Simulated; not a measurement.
Run report: SiNH₅O, molecular dynamics (part 1 of 3)

SiNH₅O, computed with RKS PBE/6-31G*.

It belongs to a series of runs on one base structure; here: dynamics from the highest image of the converged band. Figures and captions count atoms from 1; the log counts them from 0 in places.

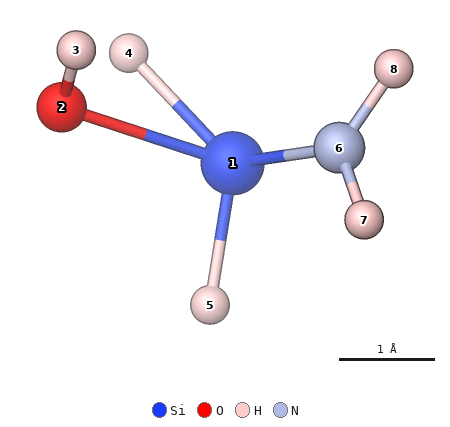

Fig. 1: The starting structure (ball-and-stick view, seen at a tilt; atoms are numbered from 1 in the order of the input). Bond lengths as drawn: H–N 1.02 Å, H–O 0.99 Å, H–Si 1.51 to 1.64 Å, N–Si 1.73 Å and O–Si 1.99 Å.

**The input**
```yaml
crystal:
  periodic: [false, false, false]
  atoms:
    - { symbol: Si, position_ang: [0.179662, 0.032327, -0.35276] }
    - { symbol: O, position_ang: [0.702018, 0.109967, 1.562127] }
    - { symbol: H, position_ang: [0.600085, -0.80866, 1.907556] }
    - { symbol: H, position_ang: [1.541192, -0.050881, 0.550031] }
    - { symbol: H, position_ang: [-0.785738, 1.193476, -0.39064] }
    - { symbol: "N", position_ang: [-0.847471, -1.341116, -0.611265] }
    - { symbol: H, position_ang: [-1.866322, -1.303186, -0.616581] }
    - { symbol: H, position_ang: [-0.486528, -2.24283, -0.915067] }
basis:
  gaussian: { orbitals: "6-31G*" }
hamiltonian:
  xc: pbe
md:
  timestep: 0.5
  n_steps: 200
  ensemble: nve
  temperature: 100.0
  initial_velocities: maxwell_boltzmann
  seed: 11648
```

Run on 1 thread of Intel Xeon (Sapphire Rapids), 32 GiB of memory available, shared host.

Command:
```bash
dft run input.yaml --threads 1 --pin off --max-ram 2048MiB --backend cpu --events-out ev --progress --plain --runs-dir out
```

**What the program printed**
```
Engine: dft, x86_64-unknown-linux-gnu
Functional definition: PBE
  parameter kappa = 0.804
  parameter beta = 0.06672455060314922
  exchange = pbe_x(kappa = kappa, mu = beta*pi^2/3)
  correlation = pbe_c(beta = beta)
749 factors; their error is unknown
mean field evaluation 1: about -11474.6839 eV, gradient 7.7e1 eV
mean field evaluation 2: about -11420.3869 eV, gradient 1.6e2 eV
mean field evaluation 4: about -11484.2024 eV, gradient 2.7e1 eV
mean field evaluation 8: about -11485.8356 eV, gradient 6.6e-2 eV
mean field evaluation 16: about -11485.7831 eV, gradient 4.8e-5 eV
mean field -11485.78313793 eV, -422.0947449754 hartree, gradient 4.8e-5 eV, S^2 0.000000; 0 other end points of the search recorded, 0 dependent functions left out
the calculation of the forces begins
reference -11485.78316800 eV, -422.0947460805 hartree; 17, 17 occupied and 42, 42 virtual orbitals, 749 factors
md step     0: t =     0.00 fs  T =   100.0 K  F+E_penalty+E_count = -11485.78313793 eV  E_kin = 0.077556 eV  conserved = -11485.70558193 eV  (25 SCF iters)
these checks for a lower state are left out or cut short: starts, cluster_reference, orbital_swaps, neighbouring_geometries, increment
749 factors; their error is unknown
mean field -11485.78130484 eV, -422.0946776107 hartree, gradient 2.2e-5 eV, S^2 0.000000; 0 other end points of the search recorded, 0 dependent functions left out
the calculation of the forces begins
reference -11485.78133496 eV, -422.0946787174 hartree; 17, 17 occupied and 42, 42 virtual orbitals, 749 factors
md step     1: t =     0.50 fs  T =    97.7 K  F+E_penalty+E_count = -11485.78130484 eV  E_kin = 0.075774 eV  conserved = -11485.70553083 eV  (29 SCF iters)
[... from here on the SCF iterations and repeated set-up lines of each step are left out, up to the last step ...]
md step     2: t =     1.00 fs  T =    91.7 K  F+E_penalty+E_count = -11485.77656727 eV  E_kin = 0.071144 eV  conserved = -11485.70542343 eV  (29 SCF iters)
md step     3: t =     1.50 fs  T =    84.1 K  F+E_penalty+E_count = -11485.77055805 eV  E_kin = 0.065254 eV  conserved = -11485.70530409 eV  (29 SCF iters)
md step     4: t =     2.00 fs  T =    77.2 K  F+E_penalty+E_count = -11485.76511066 eV  E_kin = 0.059892 eV  conserved = -11485.70521881 eV  (29 SCF iters)
md step     5: t =     2.50 fs  T =    72.7 K  F+E_penalty+E_count = -11485.76154328 eV  E_kin = 0.056347 eV  conserved = -11485.70519677 eV  (29 SCF iters)
md step     6: t =     3.00 fs  T =    70.9 K  F+E_penalty+E_count = -11485.76020024 eV  E_kin = 0.054960 eV  conserved = -11485.70524003 eV  (29 SCF iters)
md step     7: t =     3.50 fs  T =    71.0 K  F+E_penalty+E_count = -11485.76041454 eV  E_kin = 0.055090 eV  conserved = -11485.70532470 eV  (29 SCF iters)
md step     8: t =     4.00 fs  T =    71.5 K  F+E_penalty+E_count = -11485.76087749 eV  E_kin = 0.055466 eV  conserved = -11485.70541177 eV  (29 SCF iters)
md step     9: t =     4.50 fs  T =    70.6 K  F+E_penalty+E_count = -11485.76025085 eV  E_kin = 0.054790 eV  conserved = -11485.70546102 eV  (29 SCF iters)
md step    10: t =     5.00 fs  T =    67.5 K  F+E_penalty+E_count = -11485.75779405 eV  E_kin = 0.052348 eV  conserved = -11485.70544565 eV  (29 SCF iters)
md step    11: t =     5.50 fs  T =    62.4 K  F+E_penalty+E_count = -11485.75378174 eV  E_kin = 0.048419 eV  conserved = -11485.70536246 eV  (29 SCF iters)
md step    12: t =     6.00 fs  T =    57.1 K  F+E_penalty+E_count = -11485.74954273 eV  E_kin = 0.044306 eV  conserved = -11485.70523702 eV  (29 SCF iters)
md step    13: t =     6.50 fs  T =    54.1 K  F+E_penalty+E_count = -11485.74704916 eV  E_kin = 0.041932 eV  conserved = -11485.70511750 eV  (29 SCF iters)
md step    14: t =     7.00 fs  T =    55.6 K  F+E_penalty+E_count = -11485.74816575 eV  E_kin = 0.043112 eV  conserved = -11485.70505393 eV  (29 SCF iters)
md step    15: t =     7.50 fs  T =    62.9 K  F+E_penalty+E_count = -11485.75388268 eV  E_kin = 0.048812 eV  conserved = -11485.70507111 eV  (28 SCF iters)
md step    16: t =     8.00 fs  T =    75.8 K  F+E_penalty+E_count = -11485.76394241 eV  E_kin = 0.058790 eV  conserved = -11485.70515239 eV  (29 SCF iters)
md step    17: t =     8.50 fs  T =    92.6 K  F+E_penalty+E_count = -11485.77709884 eV  E_kin = 0.071851 eV  conserved = -11485.70524748 eV  (26 SCF iters)
md step    18: t =     9.00 fs  T =   111.6 K  F+E_penalty+E_count = -11485.79188972 eV  E_kin = 0.086590 eV  conserved = -11485.70529973 eV  (29 SCF iters)
md step    19: t =     9.50 fs  T =   131.8 K  F+E_penalty+E_count = -11485.80751575 eV  E_kin = 0.102243 eV  conserved = -11485.70527317 eV  (29 SCF iters)
md step    20: t =    10.00 fs  T =   153.7 K  F+E_penalty+E_count = -11485.82440238 eV  E_kin = 0.119235 eV  conserved = -11485.70516740 eV  (29 SCF iters)
md step    21: t =    10.50 fs  T =   179.5 K  F+E_penalty+E_count = -11485.84422020 eV  E_kin = 0.139207 eV  conserved = -11485.70501350 eV  (29 SCF iters)
md step    22: t =    11.00 fs  T =   212.2 K  F+E_penalty+E_count = -11485.86941132 eV  E_kin = 0.164553 eV  conserved = -11485.70485851 eV  (29 SCF iters)
md step    23: t =    11.50 fs  T =   254.9 K  F+E_penalty+E_count = -11485.90246131 eV  E_kin = 0.197716 eV  conserved = -11485.70474560 eV  (29 SCF iters)
md step    24: t =    12.00 fs  T =   310.1 K  F+E_penalty+E_count = -11485.94523074 eV  E_kin = 0.240534 eV  conserved = -11485.70469648 eV  (29 SCF iters)
md step    25: t =    12.50 fs  T =   379.0 K  F+E_penalty+E_count = -11485.99861285 eV  E_kin = 0.293908 eV  conserved = -11485.70470510 eV  (28 SCF iters)
md step    26: t =    13.00 fs  T =   461.5 K  F+E_penalty+E_count = -11486.06262571 eV  E_kin = 0.357883 eV  conserved = -11485.70474283 eV  (29 SCF iters)
md step    27: t =    13.50 fs  T =   557.1 K  F+E_penalty+E_count = -11486.13686403 eV  E_kin = 0.432093 eV  conserved = -11485.70477125 eV  (29 SCF iters)
md step    28: t =    14.00 fs  T =   665.8 K  F+E_penalty+E_count = -11486.22110852 eV  E_kin = 0.516351 eV  conserved = -11485.70475703 eV  (29 SCF iters)
md step    29: t =    14.50 fs  T =   788.0 K  F+E_penalty+E_count = -11486.31585512 eV  E_kin = 0.611170 eV  conserved = -11485.70468478 eV  (29 SCF iters)
md step    30: t =    15.00 fs  T =   925.8 K  F+E_penalty+E_count = -11486.42255332 eV  E_kin = 0.717984 eV  conserved = -11485.70456885 eV  (29 SCF iters)
md step    31: t =    15.50 fs  T =  1081.7 K  F+E_penalty+E_count = -11486.54338404 eV  E_kin = 0.838927 eV  conserved = -11485.70445751 eV  (29 SCF iters)
md step    32: t =    16.00 fs  T =  1258.6 K  F+E_penalty+E_count = -11486.68052130 eV  E_kin = 0.976094 eV  conserved = -11485.70442691 eV  (28 SCF iters)
md step    33: t =    16.50 fs  T =  1457.6 K  F+E_penalty+E_count = -11486.83501110 eV  E_kin = 1.130455 eV  conserved = -11485.70455594 eV  (28 SCF iters)
md step    34: t =    17.00 fs  T =  1677.2 K  F+E_penalty+E_count = -11487.00563651 eV  E_kin = 1.300743 eV  conserved = -11485.70489358 eV  (28 SCF iters)
md step    35: t =    17.50 fs  T =  1911.9 K  F+E_penalty+E_count = -11487.18825739 eV  E_kin = 1.482828 eV  conserved = -11485.70542972 eV  (29 SCF iters)
md step    36: t =    18.00 fs  T =  2153.2 K  F+E_penalty+E_count = -11487.37600670 eV  E_kin = 1.669915 eV  conserved = -11485.70609135 eV  (26 SCF iters)
md step    37: t =    18.50 fs  T =  2390.0 K  F+E_penalty+E_count = -11487.56035598 eV  E_kin = 1.853586 eV  conserved = -11485.70676990 eV  (28 SCF iters)
md step    38: t =    19.00 fs  T =  2611.4 K  F+E_penalty+E_count = -11487.73263738 eV  E_kin = 2.025270 eV  conserved = -11485.70736737 eV  (28 SCF iters)
md step    39: t =    19.50 fs  T =  2807.7 K  F+E_penalty+E_count = -11487.88539639 eV  E_kin = 2.177571 eV  conserved = -11485.70782567 eV  (28 SCF iters)
md step    40: t =    20.00 fs  T =  2972.1 K  F+E_penalty+E_count = -11488.01314997 eV  E_kin = 2.305015 eV  conserved = -11485.70813460 eV  (28 SCF iters)
md step    41: t =    20.50 fs  T =  3099.9 K  F+E_penalty+E_count = -11488.11245311 eV  E_kin = 2.404136 eV  conserved = -11485.70831663 eV  (28 SCF iters)
md step    42: t =    21.00 fs  T =  3188.8 K  F+E_penalty+E_count = -11488.18150953 eV  E_kin = 2.473109 eV  conserved = -11485.70840060 eV  (28 SCF iters)
md step    43: t =    21.50 fs  T =  3238.1 K  F+E_penalty+E_count = -11488.21970826 eV  E_kin = 2.511303 eV  conserved = -11485.70840559 eV  (27 SCF iters)
md step    44: t =    22.00 fs  T =  3248.0 K  F+E_penalty+E_count = -11488.22734848 eV  E_kin = 2.519013 eV  conserved = -11485.70833597 eV  (28 SCF iters)
md step    45: t =    22.50 fs  T =  3220.2 K  F+E_penalty+E_count = -11488.20561368 eV  E_kin = 2.497424 eV  conserved = -11485.70818928 eV  (28 SCF iters)
md step    46: t =    23.00 fs  T =  3157.3 K  F+E_penalty+E_count = -11488.15667412 eV  E_kin = 2.448708 eV  conserved = -11485.70796629 eV  (28 SCF iters)
md step    47: t =    23.50 fs  T =  3063.7 K  F+E_penalty+E_count = -11488.08375762 eV  E_kin = 2.376083 eV  conserved = -11485.70767477 eV  (29 SCF iters)
md step    48: t =    24.00 fs  T =  2944.7 K  F+E_penalty+E_count = -11487.99109050 eV  E_kin = 2.283757 eV  conserved = -11485.70733357 eV  (29 SCF iters)
md step    49: t =    24.50 fs  T =  2806.6 K  F+E_penalty+E_count = -11487.88364245 eV  E_kin = 2.176667 eV  conserved = -11485.70697573 eV  (29 SCF iters)
md step    50: t =    25.00 fs  T =  2656.1 K  F+E_penalty+E_count = -11487.76663490 eV  E_kin = 2.059989 eV  conserved = -11485.70664564 eV  (29 SCF iters)
md step    51: t =    25.50 fs  T =  2499.4 K  F+E_penalty+E_count = -11487.64485356 eV  E_kin = 1.938464 eV  conserved = -11485.70638967 eV  (29 SCF iters)
md step    52: t =    26.00 fs  T =  2341.2 K  F+E_penalty+E_count = -11487.52194413 eV  E_kin = 1.815709 eV  conserved = -11485.70623546 eV  (28 SCF iters)
md step    53: t =    26.50 fs  T =  2184.0 K  F+E_penalty+E_count = -11487.40001651 eV  E_kin = 1.693845 eV  conserved = -11485.70617165 eV  (28 SCF iters)
md step    54: t =    27.00 fs  T =  2029.1 K  F+E_penalty+E_count = -11487.27983079 eV  E_kin = 1.573681 eV  conserved = -11485.70614978 eV  (28 SCF iters)
md step    55: t =    27.50 fs  T =  1876.6 K  F+E_penalty+E_count = -11487.16154718 eV  E_kin = 1.455441 eV  conserved = -11485.70610600 eV  (27 SCF iters)
md step    56: t =    28.00 fs  T =  1727.4 K  F+E_penalty+E_count = -11487.04569606 eV  E_kin = 1.339700 eV  conserved = -11485.70599576 eV  (29 SCF iters)
md step    57: t =    28.50 fs  T =  1583.4 K  F+E_penalty+E_count = -11486.93386435 eV  E_kin = 1.228050 eV  conserved = -11485.70581464 eV  (29 SCF iters)
md step    58: t =    29.00 fs  T =  1448.2 K  F+E_penalty+E_count = -11486.82877002 eV  E_kin = 1.123174 eV  conserved = -11485.70559613 eV  (29 SCF iters)
md step    59: t =    29.50 fs  T =  1325.9 K  F+E_penalty+E_count = -11486.73373907 eV  E_kin = 1.028345 eV  conserved = -11485.70539359 eV  (29 SCF iters)
md step    60: t =    30.00 fs  T =  1220.6 K  F+E_penalty+E_count = -11486.65189223 eV  E_kin = 0.946642 eV  conserved = -11485.70525021 eV  (29 SCF iters)
md step    61: t =    30.50 fs  T =  1135.0 K  F+E_penalty+E_count = -11486.58547385 eV  E_kin = 0.880292 eV  conserved = -11485.70518201 eV  (29 SCF iters)
md step    62: t =    31.00 fs  T =  1070.7 K  F+E_penalty+E_count = -11486.53559255 eV  E_kin = 0.830412 eV  conserved = -11485.70518011 eV  (29 SCF iters)
md step    63: t =    31.50 fs  T =  1027.8 K  F+E_penalty+E_count = -11486.50235101 eV  E_kin = 0.797124 eV  conserved = -11485.70522693 eV  (29 SCF iters)
md step    64: t =    32.00 fs  T =  1005.5 K  F+E_penalty+E_count = -11486.48512712 eV  E_kin = 0.779813 eV  conserved = -11485.70531392 eV  (29 SCF iters)
md step    65: t =    32.50 fs  T =  1002.2 K  F+E_penalty+E_count = -11486.48275090 eV  E_kin = 0.777303 eV  conserved = -11485.70544751 eV  (29 SCF iters)
md step    66: t =    33.00 fs  T =  1015.8 K  F+E_penalty+E_count = -11486.49345968 eV  E_kin = 0.787810 eV  conserved = -11485.70564937 eV  (29 SCF iters)
md step    67: t =    33.50 fs  T =  1042.7 K  F+E_penalty+E_count = -11486.51463960 eV  E_kin = 0.808691 eV  conserved = -11485.70594849 eV  (29 SCF iters)
md step    68: t =    34.00 fs  T =  1078.1 K  F+E_penalty+E_count = -11486.54247131 eV  E_kin = 0.836104 eV  conserved = -11485.70636693 eV  (29 SCF iters)
md step    69: t =    34.50 fs  T =  1115.1 K  F+E_penalty+E_count = -11486.57170293 eV  E_kin = 0.864809 eV  conserved = -11485.70689398 eV  (29 SCF iters)
md step    70: t =    35.00 fs  T =  1145.6 K  F+E_penalty+E_count = -11486.59595513 eV  E_kin = 0.888516 eV  conserved = -11485.70743935 eV  (29 SCF iters)
md step    71: t =    35.50 fs  T =  1162.3 K  F+E_penalty+E_count = -11486.60920832 eV  E_kin = 0.901414 eV  conserved = -11485.70779412 eV  (29 SCF iters)
md step    72: t =    36.00 fs  T =  1162.1 K  F+E_penalty+E_count = -11486.60895152 eV  E_kin = 0.901298 eV  conserved = -11485.70765344 eV  (28 SCF iters)
md step    73: t =    36.50 fs  T =  1152.4 K  F+E_penalty+E_count = -11486.60049144 eV  E_kin = 0.893727 eV  conserved = -11485.70676484 eV  (27 SCF iters)
md step    74: t =    37.00 fs  T =  1153.8 K  F+E_penalty+E_count = -11486.60006152 eV  E_kin = 0.894842 eV  conserved = -11485.70521999 eV  (26 SCF iters)
md step    75: t =    37.50 fs  T =  1197.9 K  F+E_penalty+E_count = -11486.63267705 eV  E_kin = 0.929018 eV  conserved = -11485.70365950 eV  (27 SCF iters)
md step    76: t =    38.00 fs  T =  1314.2 K  F+E_penalty+E_count = -11486.72226532 eV  E_kin = 1.019216 eV  conserved = -11485.70304922 eV  (27 SCF iters)
md step    77: t =    38.50 fs  T =  1513.4 K  F+E_penalty+E_count = -11486.87775096 eV  E_kin = 1.173762 eV  conserved = -11485.70398906 eV  (27 SCF iters)
md step    78: t =    39.00 fs  T =  1777.6 K  F+E_penalty+E_count = -11487.08479607 eV  E_kin = 1.378626 eV  conserved = -11485.70617050 eV  (27 SCF iters)
md step    79: t =    39.50 fs  T =  2065.4 K  F+E_penalty+E_count = -11487.31042606 eV  E_kin = 1.601824 eV  conserved = -11485.70860244 eV  (27 SCF iters)
md step    80: t =    40.00 fs  T =  2329.8 K  F+E_penalty+E_count = -11487.51726619 eV  E_kin = 1.806905 eV  conserved = -11485.71036133 eV  (27 SCF iters)
md step    81: t =    40.50 fs  T =  2535.0 K  F+E_penalty+E_count = -11487.67709579 eV  E_kin = 1.966015 eV  conserved = -11485.71108059 eV  (27 SCF iters)
md step    82: t =    41.00 fs  T =  2663.6 K  F+E_penalty+E_count = -11487.77667805 eV  E_kin = 2.065775 eV  conserved = -11485.71090319 eV  (27 SCF iters)
md step    83: t =    41.50 fs  T =  2715.5 K  F+E_penalty+E_count = -11487.81617603 eV  E_kin = 2.105995 eV  conserved = -11485.71018152 eV  (27 SCF iters)
md step    84: t =    42.00 fs  T =  2701.3 K  F+E_penalty+E_count = -11487.80423914 eV  E_kin = 2.094992 eV  conserved = -11485.70924680 eV  (28 SCF iters)
md step    85: t =    42.50 fs  T =  2636.6 K  F+E_penalty+E_count = -11487.75317287 eV  E_kin = 2.044859 eV  conserved = -11485.70831380 eV  (28 SCF iters)
md step    86: t =    43.00 fs  T =  2537.7 K  F+E_penalty+E_count = -11487.67565856 eV  E_kin = 1.968164 eV  conserved = -11485.70749463 eV  (28 SCF iters)
md step    87: t =    43.50 fs  T =  2419.1 K  F+E_penalty+E_count = -11487.58297014 eV  E_kin = 1.876131 eV  conserved = -11485.70683922 eV  (28 SCF iters)
md step    88: t =    44.00 fs  T =  2292.3 K  F+E_penalty+E_count = -11487.48415065 eV  E_kin = 1.777789 eV  conserved = -11485.70636182 eV  (28 SCF iters)
md step    89: t =    44.50 fs  T =  2165.8 K  F+E_penalty+E_count = -11487.38574335 eV  E_kin = 1.679689 eV  conserved = -11485.70605458 eV  (28 SCF iters)
md step    90: t =    45.00 fs  T =  2045.0 K  F+E_penalty+E_count = -11487.29190996 eV  E_kin = 1.586030 eV  conserved = -11485.70588021 eV  (28 SCF iters)
md step    91: t =    45.50 fs  T =  1933.1 K  F+E_penalty+E_count = -11487.20498789 eV  E_kin = 1.499212 eV  conserved = -11485.70577597 eV  (28 SCF iters)
md step    92: t =    46.00 fs  T =  1831.9 K  F+E_penalty+E_count = -11487.12642930 eV  E_kin = 1.420758 eV  conserved = -11485.70567161 eV  (28 SCF iters)
md step    93: t =    46.50 fs  T =  1743.7 K  F+E_penalty+E_count = -11487.05784110 eV  E_kin = 1.352325 eV  conserved = -11485.70551624 eV  (26 SCF iters)
md step    94: t =    47.00 fs  T =  1671.6 K  F+E_penalty+E_count = -11487.00170847 eV  E_kin = 1.296406 eV  conserved = -11485.70530210 eV  (28 SCF iters)
md step    95: t =    47.50 fs  T =  1620.0 K  F+E_penalty+E_count = -11486.96147551 eV  E_kin = 1.256411 eV  conserved = -11485.70506407 eV  (28 SCF iters)
md step    96: t =    48.00 fs  T =  1593.8 K  F+E_penalty+E_count = -11486.94097741 eV  E_kin = 1.236117 eV  conserved = -11485.70486031 eV  (28 SCF iters)
md step    97: t =    48.50 fs  T =  1597.3 K  F+E_penalty+E_count = -11486.94351984 eV  E_kin = 1.238774 eV  conserved = -11485.70474605 eV  (28 SCF iters)
md step    98: t =    49.00 fs  T =  1632.7 K  F+E_penalty+E_count = -11486.97101624 eV  E_kin = 1.266264 eV  conserved = -11485.70475238 eV  (28 SCF iters)
md step    99: t =    49.50 fs  T =  1700.2 K  F+E_penalty+E_count = -11487.02349486 eV  E_kin = 1.318613 eV  conserved = -11485.70488150 eV  (28 SCF iters)
md step   100: t =    50.00 fs  T =  1797.3 K  F+E_penalty+E_count = -11487.09906121 eV  E_kin = 1.393949 eV  conserved = -11485.70511232 eV  (28 SCF iters)
md step   101: t =    50.50 fs  T =  1919.7 K  F+E_penalty+E_count = -11487.19422097 eV  E_kin = 1.488807 eV  conserved = -11485.70541376 eV  (28 SCF iters)
md step   102: t =    51.00 fs  T =  2061.2 K  F+E_penalty+E_count = -11487.30436684 eV  E_kin = 1.598607 eV  conserved = -11485.70575964 eV  (27 SCF iters)
md step   103: t =    51.50 fs  T =  2215.3 K  F+E_penalty+E_count = -11487.42420581 eV  E_kin = 1.718064 eV  conserved = -11485.70614164 eV  (27 SCF iters)
md step   104: t =    52.00 fs  T =  2374.2 K  F+E_penalty+E_count = -11487.54792213 eV  E_kin = 1.841341 eV  conserved = -11485.70658120 eV  (27 SCF iters)
md step   105: t =    52.50 fs  T =  2529.5 K  F+E_penalty+E_count = -11487.66891143 eV  E_kin = 1.961777 eV  conserved = -11485.70713445 eV  (27 SCF iters)
md step   106: t =    53.00 fs  T =  2670.5 K  F+E_penalty+E_count = -11487.77903488 eV  E_kin = 2.071153 eV  conserved = -11485.70788195 eV  (27 SCF iters)
md step   107: t =    53.50 fs  T =  2783.4 K  F+E_penalty+E_count = -11487.86757369 eV  E_kin = 2.158680 eV  conserved = -11485.70889404 eV  (27 SCF iters)
```

Run time: the PBE/6-31G* dynamics run behind this (8 atoms in its input) needed 3.4 min (wall time) on one thread of Intel Xeon Platinum 8488C (Sapphire Rapids). The machine was shared, and the program was a development build.
